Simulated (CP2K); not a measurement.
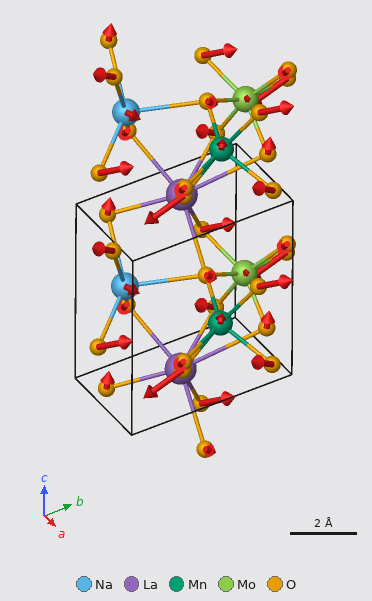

This is a relaxation of a crystal of NaLaMnMoO$_{6}$ (a generated structure, set up in P1). The starting structure is drawn; red arrows show the displacements (the part carried along by the change of the cell is left out), 30 times their true length.

Style: ball-and-stick. Shown: the cell of the calculation, repeated 1 × 1 × 2 with one cell outlined, slightly off an axis.

The run lets cell and atoms move.

All numbers below come from Kohn-Sham DFT of a periodic cell, RPBE, GTH-PBE with UZH-DZVP basis (short-range sets on d metals) (CP2K 2026.2). (k-point mesh 4 × 5 × 4; occupations fermi-dirac; smearing width 0.05 eV; target pressure 0 GPa; optimiser BFGS; collinear spin)

What happened in the run?

Answer. The atom that moves furthest relative to the cell is an O atom (0.052 Å along [0 −3 −1]). By element the largest moves are O 0.052 Å, Na 0.018 Å, Mn 0.012 Å, La 0.010 Å, Mo 0.006 Å. The volume changes by +5.1 %, with a 5.432 → 5.516 Å (+1.5 %), b 5.507 → 5.604 Å (+1.8 %), c 5.716 → 5.801 Å (+1.5 %), β 89.0° → 89.1°, γ 63.8° → 64.0°. Among the contacts that change: Mn–O 2.128 → 2.216 Å, Na–O 2.417 → 2.495 Å, Mn–O 2.113 → 2.185 Å, La–O 3.082 → 3.151 Å. Among the angles between lasting bonds that change: La–O–Mo 132.1° → 134.6°, Na–O–Mo 144.0° → 141.9°, La–O–Mn 120.6° → 118.5°. The space group stays P1 (No. 1). After 16 geometry steps the energy has fallen by 10.2 meV per atom. Largest force component: 0.3 eV/Å at the start, 0.046 eV/Å at the end.

Limits of the set-up: only the magnetic order of this start and cell was tried (total moment 5.0 μB per cell).

Cost: the RPBE cell relaxation behind this (10 atoms in its input) took 34 min of wall time on 6 MPI ranks of Intel Xeon 6975P-C (Granite Rapids). Launch command: `OMP_NUM_THREADS=1 mpirun -n 6 cp2k.psmp -i nalamnmoo6_vcrelax.inp -o nalamnmoo6_vcrelax.out`. The host was shared with other jobs.
